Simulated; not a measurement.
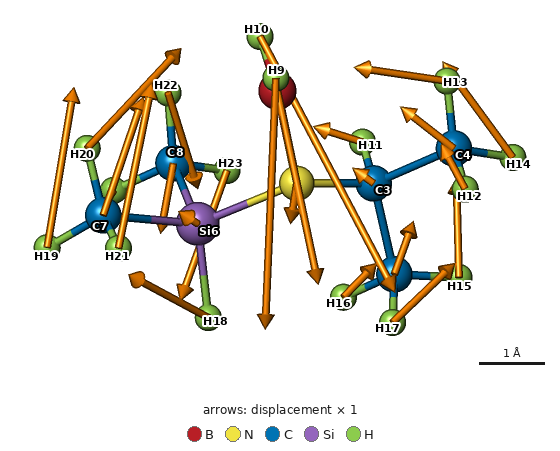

This is a relaxation of C5H16BNSi (coarse preliminary run). The starting structure is drawn; orange arrows show the displacements, at their true length. The two geometries are superimposed by the best rigid fit.

The picture is a ball-and-stick view, seen from a free direction.

The start comes from a force field.

Level of theory: RKS PBE-D4/def2-SVP.

Input
```yaml
crystal:
  periodic: [false, false, false]
  atoms:
    - {symbol: B, position_ang: [1.703100, -0.104400, -0.920900]}
    - {symbol: N, position_ang: [0.656400, -0.289100, 0.215400]}
    - {symbol: C, position_ang: [-0.311900, -1.401300, -0.097500]}
    - {symbol: C, position_ang: [0.557900, -2.723500, -0.268600]}
    - {symbol: C, position_ang: [-1.300900, -1.610600, 1.036100]}
    - {symbol: Si, position_ang: [-0.172800, 1.323000, 0.476300]}
    - {symbol: C, position_ang: [1.098800, 2.680400, 0.754400]}
    - {symbol: C, position_ang: [-1.247200, 1.766400, -0.967100]}
    - {symbol: H, position_ang: [2.815800, -0.175400, -0.697100]}
    - {symbol: H, position_ang: [1.274200, 0.181000, -2.002200]}
    - {symbol: H, position_ang: [-0.851800, -1.197700, -1.002500]}
    - {symbol: H, position_ang: [1.136800, -2.932000, 0.641000]}
    - {symbol: H, position_ang: [1.079000, -2.681100, -1.184100]}
    - {symbol: H, position_ang: [-0.251200, -3.566300, -0.387000]}
    - {symbol: H, position_ang: [-1.872000, -2.563700, 0.918800]}
    - {symbol: H, position_ang: [-2.048900, -0.754700, 1.078800]}
    - {symbol: H, position_ang: [-0.776100, -1.609100, 2.036900]}
    - {symbol: H, position_ang: [-0.997700, 1.257800, 1.714600]}
    - {symbol: H, position_ang: [0.539500, 3.603000, 1.023900]}
    - {symbol: H, position_ang: [1.617100, 2.864300, -0.162500]}
    - {symbol: H, position_ang: [1.730000, 2.404100, 1.562000]}
    - {symbol: H, position_ang: [-0.665500, 1.780300, -1.907200]}
    - {symbol: H, position_ang: [-2.050400, 1.005500, -1.116200]}
    - {symbol: H, position_ang: [-1.767200, 2.742800, -0.772000]}
basis:
  gaussian: {orbitals: def2-SVP}
hamiltonian: {xc: pbe, dispersion: d4}
relax: {f_tol: 0.03, max_steps: 200}
```

Run as
```bash
dft run in.yaml --threads 4 --pin off --events-out ev --progress --plain --max-ram 66560MiB --backend cuda --devices 0, --max-vram 37GiB
```

Which element moves most?

Answer. Hydrogen: up to 4.67 Å, against 3.08 Å for boron.

Describe the change and its energy.

Answer. The atom that moves furthest after the best rigid fit is H10 (4.67 Å). Largest moves by element: H 4.67 Å, B 3.08 Å, C 2.00 Å, N 0.66 Å, Si 0.44 Å. Some distances before and after: B1–N2 1.556 → 1.407 Å, B1–H9 1.137 → 1.218 Å, C4–H14 1.174 → 1.109 Å, C3–C4 1.592 → 1.532 Å. Bond angles that change, for instance: B1–N2–Si6 107.7° → 122.0°, B1–N2–C3 111.6° → 122.2°, H12–C4–H13 117.8° → 108.0°. The energy falls by 196.5 kJ/mol in 56 accepted moves (62 points after the start). Largest force component: 4.1 eV/Å at the start, 0.013 eV/Å at the end. The line search rejected the trial steps at points 12, 27, 35, 46, 53, 60 of the run, counted from 0.

Time and hardware: the run behind this (24 atoms in its input) took 66 s on one NVIDIA H100 GPU, with 4 threads of AMD EPYC 7R13. The host and GPU were shared, and the program was a development build.
